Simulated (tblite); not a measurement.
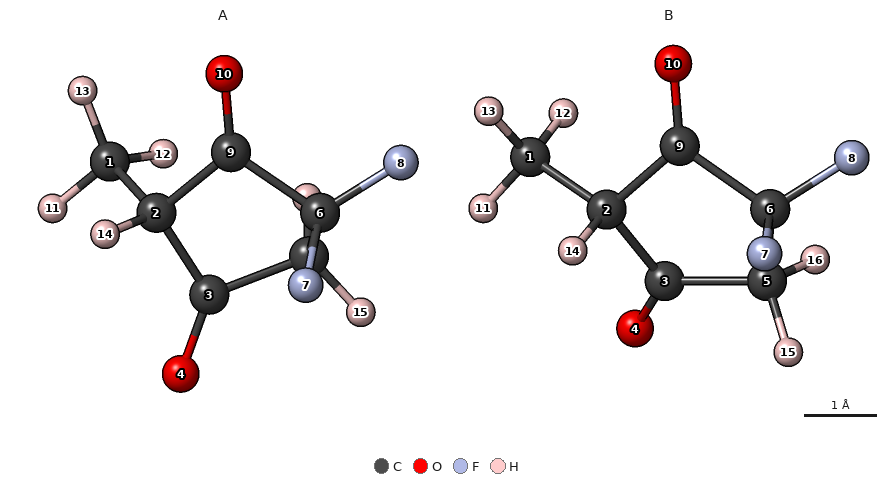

Two geometries of C6H6F2O2, drawn at one scale. One is the start of a relaxation, the other its converged end. Style: ball-and-stick. Shown from a free direction.

All numbers below come from GFN2-xTB geometry optimisation, gas phase (tblite). 

> Which of the two is the end point?

Structure B is the relaxed one. H16 moves most after the best rigid fit: 1.24 Å. Largest moves by element: H 1.24 Å, O 1.20 Å, F 0.57 Å, C 0.47 Å. Some distances before and after: C6–C9 1.511 → 1.557 Å, C1–H12 1.123 → 1.087 Å, C2–C3 1.493 → 1.525 Å, C1–H11 1.112 → 1.087 Å. Bond angles that change, for instance: F7–C6–F8 115.1° → 105.8°, C1–C2–C3 105.7° → 114.4°, C3–C5–C6 98.5° → 106.2°. Groups turn about C3–C5 by about 50°, C2–C3 by about 45°, C5–C6 by about 40°. Over 121 geometry steps the energy falls by 13.3 kcal/mol.
